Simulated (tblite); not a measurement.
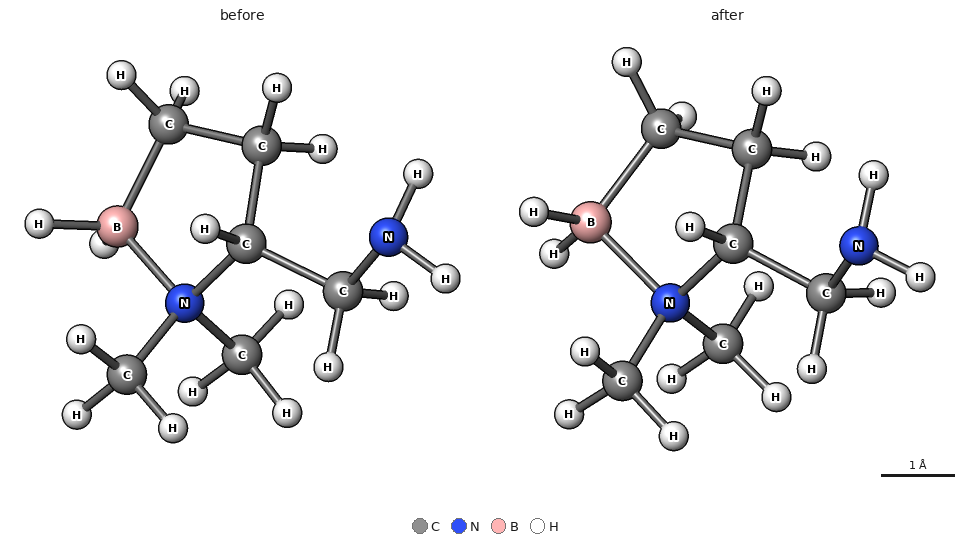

The structure of C6H17BN2 before (left) and after (right) a relaxation, at one scale.

The picture is a ball-and-stick view, seen at a tilt.

Method: GFN2-xTB geometry optimisation, gas phase in tblite 0.8.0. 

> Describe what moved and what it gained.

The atom that moves furthest after the best rigid fit is an H atom (0.60 Å). Largest moves by element: H 0.60 Å, N 0.28 Å, B 0.25 Å, C 0.24 Å. Among the contacts that change: B–N 1.565 → 1.656 Å, B–C 1.590 → 1.633 Å, C–H 1.125 → 1.088 Å, H–N 1.047 → 1.014 Å. Among the angles between lasting bonds that change: N–B–C 106.6° → 100.1°, H–B–H 107.3° → 112.7°, N–B–H 111.2° → 106.1°. The energy falls by 0.509 eV in 146 geometry steps. The run took 1.1 s on 1 thread of Arm Neoverse V2, on a shared host.
